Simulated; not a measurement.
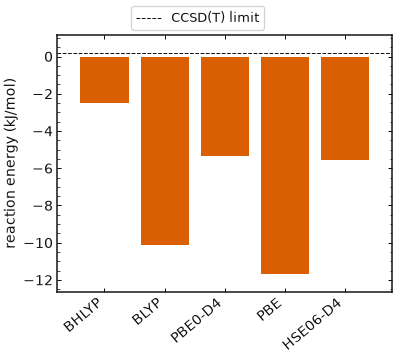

Electronic reaction energy of AlSi₂NH₇Cl ([SiH3][N]([SiH3])[AlH][Cl]) + CH₆GeS (S[CH2][GeH3]) → CH₈GeSSi ([SiH3]S[CH2][GeH3]) + AlSiNH₅Cl ([SiH3][NH][AlH][Cl]) (SMILES in brackets) at several levels (functionals in def2-TZVPP unless a basis is named), isolated molecules at PBE0-D4 triple-zeta geometries, minima by their frequencies, no zero-point or thermal terms. The line is frozen-core CCSD(T) at the basis limit (MP2 extrapolated from triple and quadruple zeta, plus CCSD(T) less MP2 in a smaller set). No dispersion term is added to BHLYP, BLYP and PBE.

> Which level comes closest to the line (CCSD(T) limit), and which misses most?

Closest BHLYP (−2.5 kJ/mol), against 0.2 kJ/mol; farthest PBE (−11.7 kJ/mol).

> Give the values.

```csv
level,kJ/mol,less CCSD(T) limit
BHLYP,−2.5,−2.7
BLYP,−10.1,−10.4
PBE0-D4,−5.4,−5.6
PBE,−11.7,−11.9
HSE06-D4,−5.5,−5.7
CCSD(T) limit,0.2,0.0
```

Known limits of this run: no scalar relativity up to krypton; outer-core shells are correlated without core-valence functions, which makes the correlated values less sure; one conformer of each flexible molecule.
